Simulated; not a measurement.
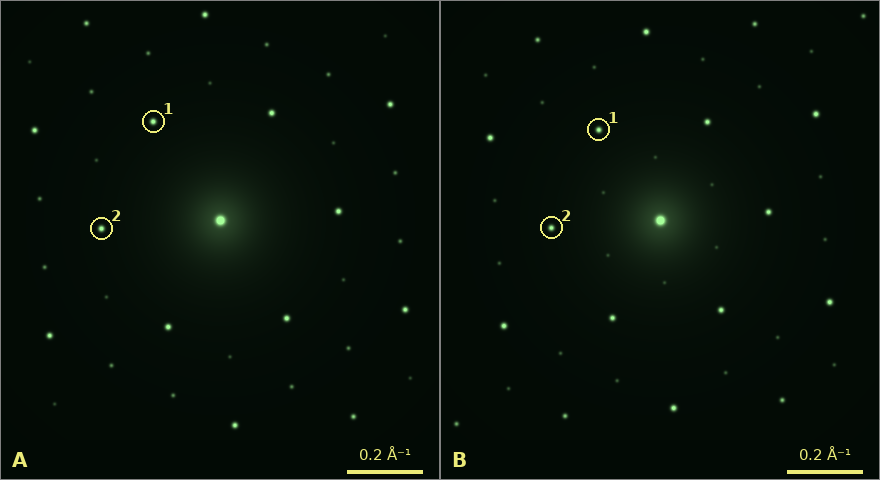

Kinematic electron diffraction patterns (200 kV, B = 0.5 Å², same scale) along [001] of the run's own cell, for the start and the end of one relaxation of YLu2F6 with the program, DFT, PAW plane waves, pbe. k mesh 6×6×8. The start is a generated model structure, and the relaxation ends in the nearest stationary point of its symmetry, not necessarily the ground state. Spot 1 is -1 -2 0 and spot 2 is 1 -1 0 in both.

Start structure:

```
CELL_PARAMETERS angstrom
3.15055 5.45691 0.00000
-3.15055 5.45691 0.00000
0.00000 0.00000 3.52310
ATOMIC_POSITIONS crystal
F 0.22000 0.78000 0.50000
F 0.78000 0.00000 0.50000
F 0.00000 0.22000 0.50000
Lu 0.33330 0.33340 0.50000
Lu 0.66670 0.66660 0.50000
F 0.64000 0.36000 0.00000
F 0.36000 0.00000 0.00000
F 0.00000 0.64000 0.00000
Y 0.00000 0.00000 0.00000
```

Question: Which pattern belongs to the start structure, and which to the relaxed one?

Answer: A is the start: its cell gives d(1) = 3.151 Å, d(2) = 3.151 Å and an angle of 60.0°. B is the relaxed structure, with d(1) = 3.439 Å (+9.2 %), d(2) = 3.439 Å (+9.2 %) and 60.0°.

Question: What did the relaxation do to the structure and the energy?

Answer: The volume changed by +15.7 % to 15.57 Å³ an atom; with the mean shift removed, the atoms moved by up to 1.03 Å relative to the cell; the space group stayed P-62m (No. 189); the free energy fell by 280 meV an atom. Relaxed cell: a = 6.878 Å, b = 6.878 Å, c = 3.420 Å, α = 90.00°, β = 90.00°, γ = 60.00°.

The run behind this (9 atoms in its input) took 3.9 min on 2 threads of Intel Xeon 6975P-C (Granite Rapids), with a peak memory of 0.61 GiB. The command was `dft run input.yaml --threads 2 --pin off --max-ram 2560MiB --backend cpu --events-out ev --progress --plain --runs-dir out`. The host was shared, and the program was a development build.
